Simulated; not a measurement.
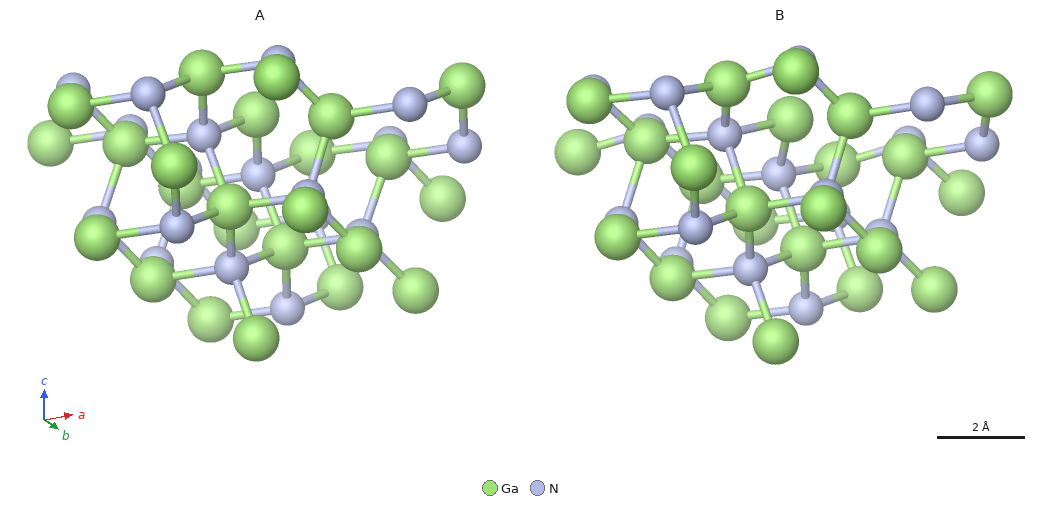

Two geometries of a slab of composition Ga₄₈N₄₇, drawn at one scale. One is the start of a relaxation, the other its converged end. A ball-and-stick model of the atoms within 5.8 Å of the atom that moves most (axes of the cell of the calculation, outlined in the plane, without the vacuum (origin shifted)), seen from a free direction.

Method: DFT, PBEsol, PAW, plane waves. Settings: plane-wave cutoff 420 eV; k-point mesh 2 × 2 × 1; collinear spin; atoms relaxed in a fixed cell; force threshold 0.03 eV/Å; at most 80 steps.

> Which of the two is the end point?

Structure B is the relaxed one. After 5 geometry steps the energy has fallen by 6.745 eV per cell of the calculation. Largest force component: 3.1 eV/Å at the start, 0.011 eV/Å at the end. A Ga atom moves most relative to the layer's centre: 0.39 Å at 65° to the normal (−c side). Largest moves by element: Ga 0.39 Å, N 0.09 Å. The lattice vectors keep their values. Among the contacts that change: Ga–N 1.988 → 1.804 Å, Ga–N 1.957 → 1.826 Å, Ga–N 2.016 → 1.890 Å, Ga–N 1.911 → 2.035 Å. Among the angles between lasting bonds that change: N–Ga–N 108.2° → 120.3°, Ga–N–Ga 111.1° → 100.3°, Ga–N–Ga 109.2° → 99.3°. The program noted that the starting moments weren't kept.
